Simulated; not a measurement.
System: KBiI$_{2}$, space group R-3m (No. 166), 4 atoms in the cell.

```cif
data_structure
_symmetry_space_group_name_H-M 'P 1'
_symmetry_Int_Tables_number 1
_cell_length_a 4.6477
_cell_length_b 4.6477
_cell_length_c 8.7124
_cell_angle_alpha 105.470
_cell_angle_beta 105.470
_cell_angle_gamma 60.000
_cell_volume 155.06
loop_
_atom_site_label
_atom_site_type_symbol
_atom_site_fract_x
_atom_site_fract_y
_atom_site_fract_z
_atom_site_occupancy
Bi1 Bi 0.00000 0.00000 0.00000 1
K1 K 0.50000 0.50000 0.50000 1
I1 I 0.73773 0.73773 0.21319 1
I2 I 0.26227 0.26227 0.78681 1
```

DFT with LDA, PAW plane waves, no spin polarisation, 9×9×4 k mesh, 420 eV cutoff, Fermi-Dirac smearing of 0.022 eV.

What does the calculation give for the electronic structure? The path is H0–L–Γ–S0.

A metal: 3 bands cross the Fermi level along this path. The last band that the electron count would fill rises to 0.47 eV above the Fermi level between H0 and L, leaving holes there, and the next band dips to 0.49 eV below it between Γ and S0, holding electrons: an overlap of 0.97 eV. Bands cross the Fermi level on every line of the path. At Γ the nearest levels lie 0.21 eV below and 1.26 eV above the Fermi level.

The structure was built from a prototype or by substitution, so it need not be a known phase. Spin-orbit coupling is left out, which matters for Bi.

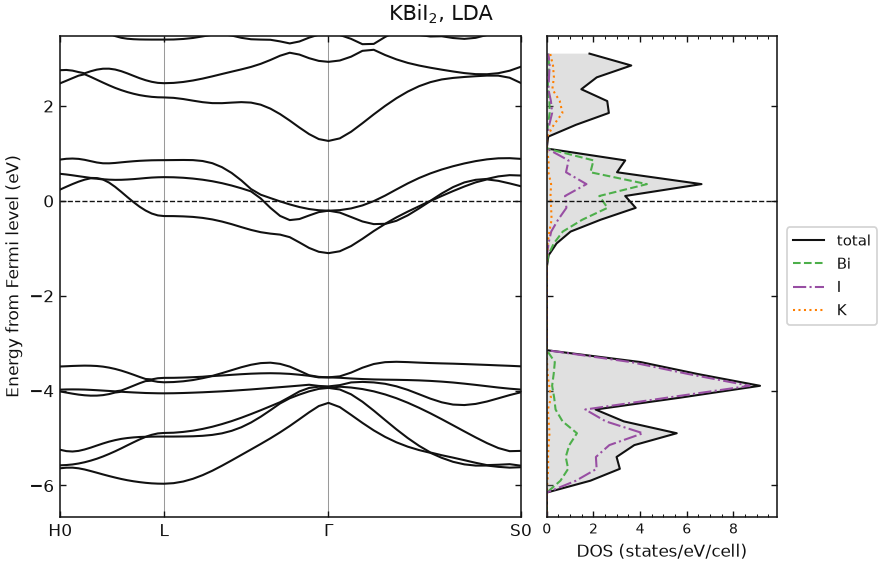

Band structure and density of states. Energies are counted from the Fermi level. The partial curves are projected on Löwdin-orthogonalised atomic shells; they sum to less than the total at higher energies, where shells without a projector contribute.

The run behind this (4 atoms in its input) needed 47 s (wall time) on one thread (processor not recorded). The program was a development build.
